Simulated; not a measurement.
# Cl2FH2NZr: molecular dynamics, part 2 of 2

Aim: follow the molecule's vibrations and see whether its bonds hold. The start is relaxed first. Runs: 150 steps of 0.25 fs at constant energy, with velocities drawn for 700 K; 40 steps of 3 fs at constant energy, with velocities drawn for 500 K.

RHF/def2-SVP.

**5. The trajectory**

The trajectory, every 8 steps (energies from step 0):

```
time (fs)  T (K)  potential energy change (meV/atom)  total energy change (meV/atom)
      0.0    700                                 0.0                            0.00
      2.0    608                                 8.5                            0.04
      4.0    590                                10.2                            0.02
      6.0    544                                14.5                            0.03
      8.0    562                                12.8                            0.02
     10.0    555                                13.4                            0.02
     12.0    521                                16.6                            0.03
     14.0    508                                17.8                            0.01
     16.0    441                                23.9                            0.05
     18.0    475                                20.8                            0.01
     20.0    425                                25.4                            0.04
     22.0    432                                24.8                            0.01
     24.0    360                                31.4                            0.04
     26.0    377                                29.9                            0.02
     28.0    375                                30.0                            0.04
     30.0    431                                24.9                            0.02
     32.0    450                                23.1                            0.02
     34.0    458                                22.4                            0.03
     36.0    487                                19.7                            0.02
     37.5    481                                20.3                            0.04
```

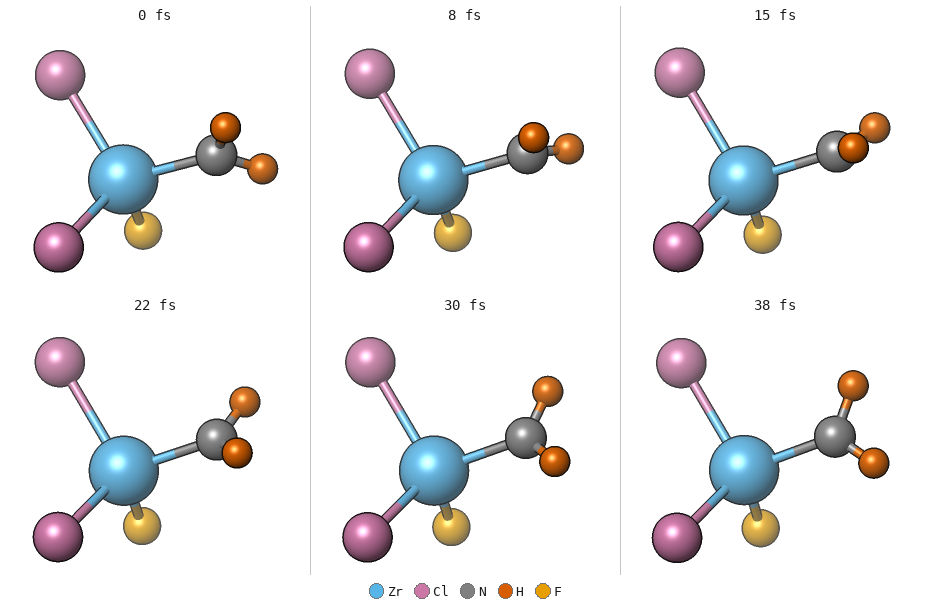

The system at six times, viewed from a chosen angle. Sticks join atoms within a bonding distance in each frame.

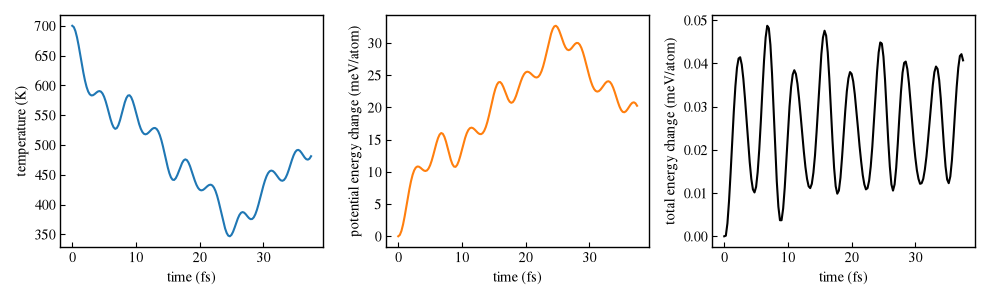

Time series of the run, each on its own scale.

**6. Snapshots as a file**

Positions (Å) and forces (eV/Å):

```xyz
7
time_fs=4.8 T=586 dE=0.0735
Zr    0.044    0.013    0.009    0.039   -0.031   -0.502
Cl    0.042    0.132    2.375    0.056    0.031    0.187
N     1.933    0.013   -0.705   -0.696    0.144    0.399
H     2.208   -0.621   -1.450    0.449    0.563    0.417
H     2.633    0.682   -0.385   -0.062   -0.715   -0.643
Cl   -1.108    1.937   -0.872    0.114   -0.275    0.114
F    -0.726   -1.625   -0.593    0.100    0.283    0.027
7
time_fs=9.5 T=574 dE=0.0817
Zr    0.048    0.008    0.015   -0.089   -0.013   -0.857
Cl    0.032    0.130    2.366    0.101    0.040    0.345
N     1.930    0.024   -0.724   -1.229   -0.567   -0.458
H     2.168   -0.395   -1.625    0.145    0.341    0.721
H     2.673    0.555   -0.336    0.735    0.245   -0.001
Cl   -1.107    1.952   -0.878    0.210   -0.523    0.202
F    -0.725   -1.642   -0.573    0.128    0.477    0.049
7
time_fs=14.0 T=508 dE=0.1243
Zr    0.052    0.004    0.019   -0.280    0.158   -1.026
Cl    0.023    0.127    2.360    0.129    0.029    0.469
N     1.915    0.033   -0.742    1.128    0.616    0.365
H     2.172   -0.157   -1.700   -0.301   -0.209    0.022
H     2.775    0.420   -0.324   -1.034   -0.392   -0.133
Cl   -1.105    1.964   -0.882    0.273   -0.704    0.258
F    -0.722   -1.653   -0.553    0.085    0.503    0.044
7
time_fs=18.8 T=456 dE=0.1576
Zr    0.054    0.000    0.020   -0.382    0.442   -1.110
Cl    0.014    0.125    2.355    0.157    0.004    0.541
N     1.908    0.048   -0.759   -0.401    0.096   -1.144
H     2.119    0.078   -1.764   -0.407   -0.182    0.798
H     2.767    0.238   -0.304    0.709    0.108    0.629
Cl   -1.101    1.973   -0.885    0.323   -0.835    0.283
F    -0.719   -1.659   -0.532    0.000    0.366    0.003
7
time_fs=23.5 T=381 dE=0.2061
Zr    0.057   -0.003    0.019   -0.399    0.776   -1.035
Cl    0.006    0.123    2.354    0.183   -0.024    0.565
N     1.901    0.067   -0.781    0.282   -0.144    1.990
H     2.019    0.262   -1.749    0.603    0.084   -0.596
H     2.779    0.050   -0.232   -0.916    0.063   -1.139
Cl   -1.096    1.976   -0.886    0.344   -0.885    0.273
F    -0.716   -1.662   -0.510   -0.096    0.129   -0.059
7
time_fs=28.0 T=375 dE=0.2100
Zr    0.058   -0.004    0.015   -0.514    1.033   -0.837
Cl    0.000    0.121    2.357    0.189   -0.047    0.499
N     1.893    0.084   -0.788   -1.554    0.546   -0.975
H     2.010    0.441   -1.747    0.394   -0.444    1.080
H     2.725   -0.117   -0.305    1.322   -0.134    0.099
Cl   -1.088    1.975   -0.885    0.330   -0.859    0.240
F    -0.714   -1.662   -0.491   -0.165   -0.094   -0.107
7
time_fs=32.8 T=441 dE=0.1679
Zr    0.058   -0.003    0.010   -0.720    1.107   -0.455
Cl   -0.006    0.118    2.362    0.180   -0.060    0.375
N     1.874    0.105   -0.795    1.687   -1.046    1.252
H     2.084    0.574   -1.641    0.104    0.521   -0.820
H     2.771   -0.286   -0.440   -1.342    0.476   -0.416
Cl   -1.079    1.968   -0.883    0.276   -0.758    0.193
F    -0.713   -1.664   -0.471   -0.185   -0.239   -0.129
7
time_fs=37.5 T=481 dE=0.1418
Zr    0.056    0.001    0.003   -0.719    0.940   -0.189
Cl   -0.010    0.116    2.369    0.168   -0.053    0.206
N     1.872    0.119   -0.796    0.458    1.242   -1.474
H     2.157    0.751   -1.569   -0.677   -0.594    1.034
H     2.680   -0.420   -0.617    0.713   -0.761    0.423
Cl   -1.067    1.956   -0.880    0.175   -0.553    0.118
F    -0.715   -1.668   -0.453   -0.118   -0.219   -0.119
```

Reading of run 1. The temperature starts at 700 K and averages 425 K in the second half, where it ranges from 347 to 492 K; a mean near half the start is what vibrations about a minimum give, since they share energy equally between motion and strain. The total energy strays from its start by at most 0.05 meV/atom, 0.1 % of the mean kinetic energy, so a step of 0.25 fs is short enough over this time. The bonds all hold.

**7. Run 2**

40 steps of 3 fs at constant energy, with velocities drawn for 500 K, from the relaxed start.

Input file input.yaml:

```yaml
crystal:
  periodic: [false, false, false]
  atoms:
    - { symbol: Zr, position_ang: [0.040549, 0.017064, 0.002661] }
    - { symbol: Cl, position_ang: [0.052623, 0.134778, 2.38554] }
    - { symbol: "N", position_ang: [1.923752, 0.001208, -0.679507] }
    - { symbol: H, position_ang: [2.329139, -0.742377, -1.225221] }
    - { symbol: H, position_ang: [2.620211, 0.715636, -0.54312] }
    - { symbol: Cl, position_ang: [-1.108596, 1.919063, -0.866268] }
    - { symbol: F, position_ang: [-0.725578, -1.604772, -0.613285] }
basis:
  gaussian: { orbitals: def2-SVP }
hamiltonian:
  xc: hf
md:
  timestep: 3.0
  n_steps: 40
  ensemble: nve
  temperature: 500.0
  initial_velocities: maxwell_boltzmann
  seed: 466542
```

On the command line:

```bash
$ dft run input.yaml --threads 1 --pin off --max-ram 2048MiB --backend cpu --events-out ev --progress --plain --runs-dir out
```

Log (excerpt; [...] marks lines left out):

```text
Warning: RAYON_NUM_THREADS=1 ignored (pool sized by the plan → 1); use --threads N
[...]
Functional definition: HF
[...]
1100 factors; integrals over basis functions are off by at most 2.2e-4 eV
[...]
mean field -30489.48082684 eV, -1120.4677538741 hartree, gradient 7.9e-5 eV, S^2 0.000000; 0 other end points of the search recorded, 0 dependent functions left out
[...]
reference -30489.48082684 eV, -1120.4677538741 hartree; 32, 32 occupied and 73, 73 virtual orbitals, 1100 factors
md step     0: t =     0.00 fs  T =   500.0 K  F+E_penalty+E_count = -30489.48082684 eV  E_kin = 0.323150 eV  conserved = -30489.15767685 eV  (40 SCF iters)
[...]
md step    10: t =    30.00 fs  T = 1050966.2 K  F+E_penalty+E_count = -30466.08556660 eV  E_kin = 679.239482 eV  conserved = -29786.84608500 eV  (86 SCF iters)
[...]
md step    40: t =   120.00 fs  T = 1046308.2 K  F+E_penalty+E_count = -30462.91339046 eV  E_kin = 676.228997 eV  conserved = -29786.68439382 eV  (866 SCF iters)
Total energy: -30462.91339046 eV, -1119.4914185950 hartree
Atom 0 at    -0.948524    -0.175711     0.208839 Å, force     0.042226     1.772280     1.152703 eV/Å
Atom 1 at    -0.398613     0.000472     2.567122 Å, force    -0.333660    -0.177630    -1.297431 eV/Å
Atom 2 at    -1.937752    16.487735    12.534944 Å, force     0.001132    -0.011044    -0.008519 eV/Å
Atom 3 at   145.710029  -224.675780  -203.606068 Å, force    -0.000023     0.000044     0.000037 eV/Å
Atom 4 at    25.820960    22.012508    -1.166604 Å, force    -0.001124    -0.000599     0.000297 eV/Å
Atom 5 at    -1.440648     1.866819    -0.983968 Å, force     0.196850    -1.060840     0.495449 eV/Å
Atom 6 at    -0.506265    -1.734814    -0.694296 Å, force     0.094599    -0.522211    -0.342537 eV/Å
Dipole moment:   -16.571538    17.219197    18.102879 e Å
```

Wall time 5.1 min (1 thread of Arm Neoverse V2, shared host); peak memory 0.26 GiB.

**8. What the atoms did**

The trajectory, every 2 steps (energies from step 0):

```
time (fs)    T (K)  potential energy change (meV/atom)  total energy change (meV/atom)
      0.0      500                                 0.0                            0.00
      6.0      463                                18.8                           15.36
     12.0      336                                95.4                           80.24
     18.0      782                               204.3                          230.33
     24.0   248457                              3372.2                        26265.73
     30.0  1050966                              3342.2                       100330.23
     36.0  1054369                              3053.2                       100355.45
     42.0  1049528                              3504.3                       100359.55
     48.0  1048003                              3640.2                       100354.66
     54.0  1047171                              3716.9                       100354.56
     60.0  1046795                              3751.3                       100354.24
     66.0  1046721                              3757.7                       100353.70
     72.0  1046633                              3765.4                       100353.43
     78.0  1046442                              3783.8                       100354.21
     84.0  1046502                              3777.9                       100353.75
     90.0  1046601                              3768.2                       100353.18
     96.0  1046417                              3785.6                       100353.65
    102.0  1046182                              3807.7                       100354.03
    108.0  1046140                              3811.5                       100353.99
    114.0  1046268                              3799.3                       100353.56
    120.0  1046308                              3795.3                       100353.33
```

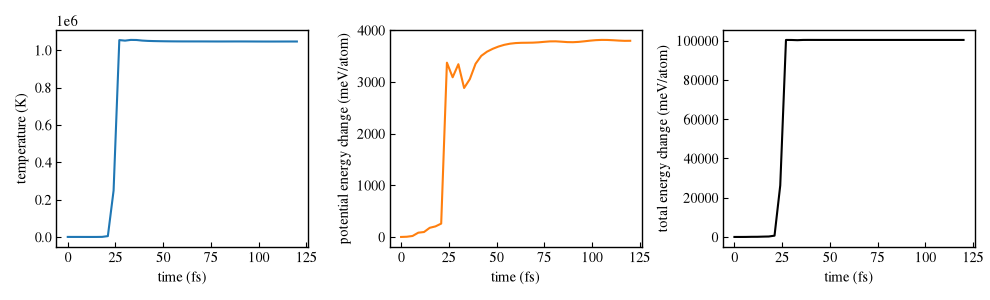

Time series of the run, each on its own scale.

Bonds that form or break, judged by distance (formed within 1.15 times the sum of covalent radii and held on average over 12 fs, broken when stretched by half; pairs already stretched at the start don't count as bonds):

```
time (fs)    bond   event
     24.0   N3–H5  breaks
     27.0   N3–H4  breaks
     42.0  Zr1–N3  breaks
```

Reading of run 2. The run blows up, reaching 1054848 K, so it describes no real motion.

**9. Results**

This closing draws on all 2 parts.

| quantity | value |
| --- | --- |
| relaxation of the start | 12 moves, 1.053 eV lower |
| run 1: length | 150 steps of 0.25 fs |
| run 1: temperature, first and last step | 700 and 481 K |
| run 1: temperature, second half | mean 425 K, from 347 to 492 K |
| run 1: potential energy, second half | +25 meV/atom from this run's first step |
| run 1: largest change of the total energy | 0.05 meV/atom |
| run 1: bonds formed or broken | 0 |
| run 2: length | 40 steps of 3 fs |
| run 2: temperature, first and last step | 500 and 1046308 K |
| run 2: temperature, second half | mean 1046450 K, from 1046131 to 1046795 K |
| run 2: potential energy, second half | +3783 meV/atom from this run's first step |
| run 2: largest change of the total energy | 100366.18 meV/atom |
| run 2: bonds formed or broken | 3 |

In words: Mean temperatures of the second halves: 425 K, none that means anything (unstable run). Bonds changed in run 2 (an artefact of the unstable or too long step). 120 fs on 7 atoms is far too short and small for converged averages. The nuclei move classically, without zero-point motion, which matters most for hydrogen.
